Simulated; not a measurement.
BN2H6O: several calculations on one system

### Relaxation

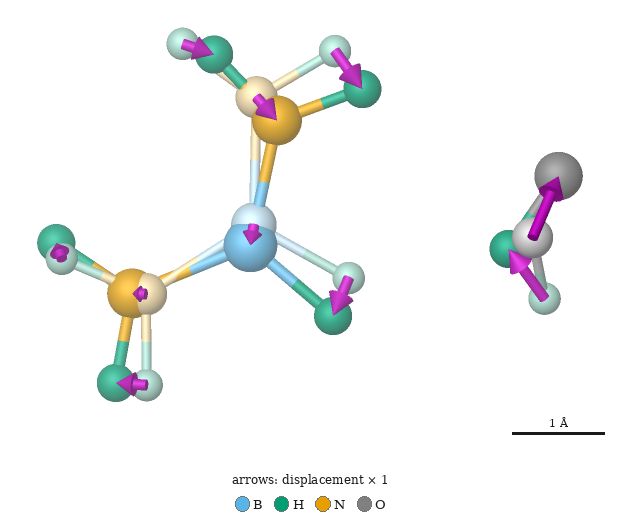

This is a relaxation of BN$_{2}$H$_{6}$O (multiplicity 2). The starting structure is drawn faded, the final one solid; purple arrows show the displacements, at their true length. The two geometries are superimposed by the best rigid fit.

A ball-and-stick model, seen face on.

The run was meant to prepare an end point of a later path (reaction) calculation, from a guessed geometry; whether the relaxed structure still is that end point isn't judged here.

Computed with an electronic-structure code, UKS BHLYP/def2-mTZVP.

The input:
```yaml
crystal:
  periodic: [false, false, false]
  atoms:
    - { symbol: B, position_ang: [-0.22662, -0.108591, -0.116068] }
    - { symbol: H, position_ang: [-0.443351, -0.479358, 0.994793] }
    - { symbol: "N", position_ang: [1.111734, 0.048578, -0.506008] }
    - { symbol: H, position_ang: [1.865262, -0.088451, 0.134974] }
    - { symbol: H, position_ang: [1.407612, 0.371194, -1.40599] }
    - { symbol: "N", position_ang: [-1.32196, 0.136804, -0.961776] }
    - { symbol: H, position_ang: [-2.265451, 0.033499, -0.652829] }
    - { symbol: H, position_ang: [-1.249924, 0.472866, -1.901427] }
    - { symbol: O, position_ang: [0.585184, -0.203492, 2.936213] }
    - { symbol: H, position_ang: [0.023114, -0.984149, 3.045218] }
magnetization:
  spin_polarized: true
  initial_magnetization: 1
basis:
  gaussian: { orbitals: def2-mTZVP }
hamiltonian:
  xc: { name: BHLYP }
relax:
  f_tol: 0.03
  max_steps: 50
```

Launched with:
```bash
dft run input.yaml --threads 4 --pin off --max-ram 5120MiB --backend cpu --events-out ev --progress --plain --runs-dir out
```

Q: Describe the change and its energy.

A: The atom that moves furthest after the best rigid fit is O9 (0.85 Å). By element the largest moves are O 0.85 Å, H 0.71 Å, N 0.36 Å, B 0.23 Å. After 11 accepted moves (14 points after the start) the energy has fallen by 0.096 eV. The largest force component goes from 0.094 to 0.026 eV/Å. The line search rejected the trial steps at points 6, 8, 12 of the run, counted from 0. The forces were under the threshold at step 11 (counted from 0), but the run went on from there. Cost: 64 s on 4 threads of Arm Neoverse V2, with other jobs on the host, peak memory 0.26 GiB.

### Relaxation

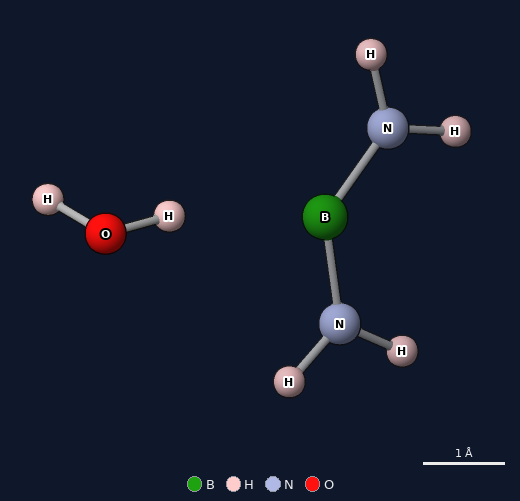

Starting structure of BN₂H₆O (multiplicity 2). Style: ball-and-stick. Shown from a free direction.

The run was meant to prepare an end point of a later path (reaction) calculation, from a guessed geometry; whether the relaxed structure still is that end point isn't judged here.

Level of theory: UKS BHLYP/def2-mTZVP.

Input
```yaml
crystal:
  periodic: [false, false, false]
  atoms:
    - { symbol: B, position_ang: [-0.170086, 0.026299, -0.326269] }
    - { symbol: H, position_ang: [-0.057186, -0.204611, 2.049506] }
    - { symbol: "N", position_ang: [1.153902, 0.073495, -0.746981] }
    - { symbol: H, position_ang: [1.922748, -0.022246, -0.116697] }
    - { symbol: H, position_ang: [1.439647, 0.232946, -1.696461] }
    - { symbol: "N", position_ang: [-1.335176, 0.144582, -1.077215] }
    - { symbol: H, position_ang: [-2.245388, 0.12497, -0.66833] }
    - { symbol: H, position_ang: [-1.353768, 0.297329, -2.069682] }
    - { symbol: O, position_ang: [0.212797, -0.29933, 2.987911] }
    - { symbol: H, position_ang: [-0.081891, -1.174535, 3.231319] }
magnetization:
  spin_polarized: true
  initial_magnetization: 1
basis:
  gaussian: { orbitals: def2-mTZVP }
hamiltonian:
  xc: { name: BHLYP }
relax:
  f_tol: 0.03
  max_steps: 50
output:
  orbitals: {}
```

Command:
```bash
dft run input.yaml --threads 4 --pin off --max-ram 5120MiB --backend cpu --events-out ev --progress --plain --runs-dir out
```

### Where does the relaxation end?

The energy falls by 0.051 eV in 12 accepted moves (15 points after the start). Largest force component: 0.82 eV/Å at the start, 0.0083 eV/Å at the end. The line search rejected the trial steps at points 3, 7, 14 of the run, counted from 0. The largest move after the best rigid fit is that of H4, 0.78 Å. Largest moves by element: H 0.78 Å, O 0.63 Å, N 0.49 Å, B 0.36 Å. Some distances before and after: H2–O9 0.981 → 0.960 Å. Cost: 25 s on 4 threads of Arm Neoverse V2 (shared host), peak memory 0.23 GiB.

The structure at the end:

```xyz
10

B    -0.5251    0.0493   -0.3327
H    -0.0678   -0.1763    2.1911
N     0.8615   -0.0160   -0.3705
H     1.4064   -0.1381    0.4602
H     1.4112    0.0955   -1.2036
N    -1.4296    0.2302   -1.3772
H    -2.4172    0.2683   -1.2396
H    -1.1621    0.3414   -2.3389
O     0.7538   -0.3059    2.6709
H     0.6544   -1.1495    3.1073
```

After the run, drawn alike:

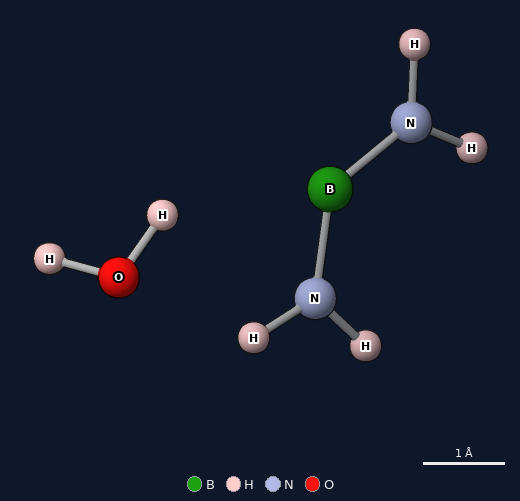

Limits of the set-up: the start holds two separate molecules, 2.4 Å apart at their closest, whose relative position is a soft coordinate and is computed without a dispersion correction.

### Path

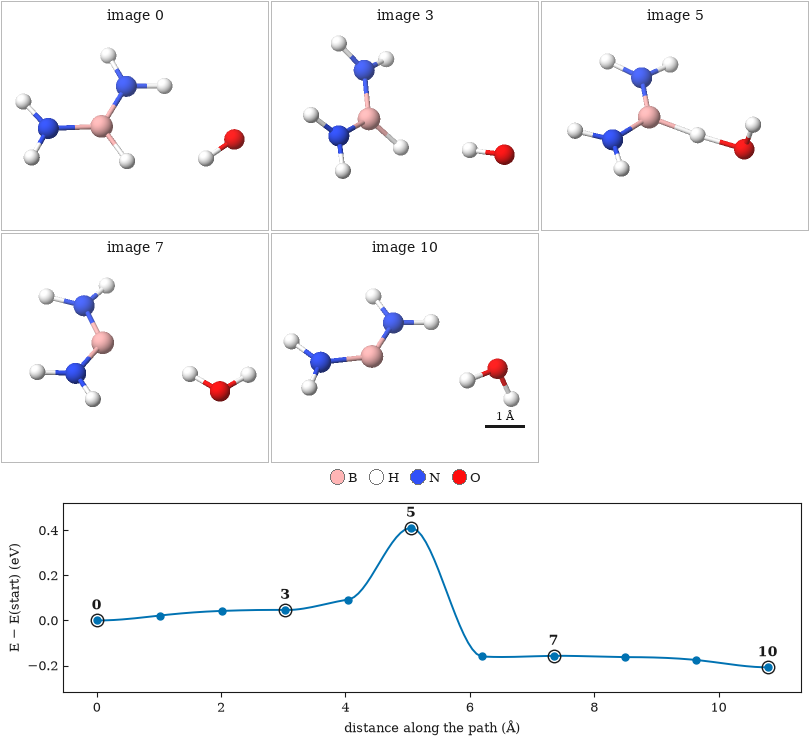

NEB run on BN₂H₆O (multiplicity 2). Images are numbered from 0 (start) to 10 (end). Style: ball-and-stick. Shown at a tilt.

Theory: UKS BHLYP/def2-mTZVP. Settings: 9 movable images; climbing image; force threshold 0.05 eV/Å; iteration limit 60; starting path through a guess of the saddle point.

> Describe the mechanism and the energy profile.

The energy climbs by 0.41 eV to image 5 and then falls by 0.62 eV, so the end point sits at −0.21 eV. A hydrogen atom shifts from one atom to another. Breaking: B–H (1.19 → 2.57 Å). Forming: H–O (2.92 → 0.96 Å). The band converged in 42 iterations. The largest component of the band force went from 17 to 0.02 eV/Å. The climbing image converged on the top of the path. Its vibrational analysis gives one imaginary mode (1498i cm⁻¹), as a transition state must have.

Cost: 17 min on 4 threads of Arm Neoverse V2 (shared host), peak memory 0.26 GiB.
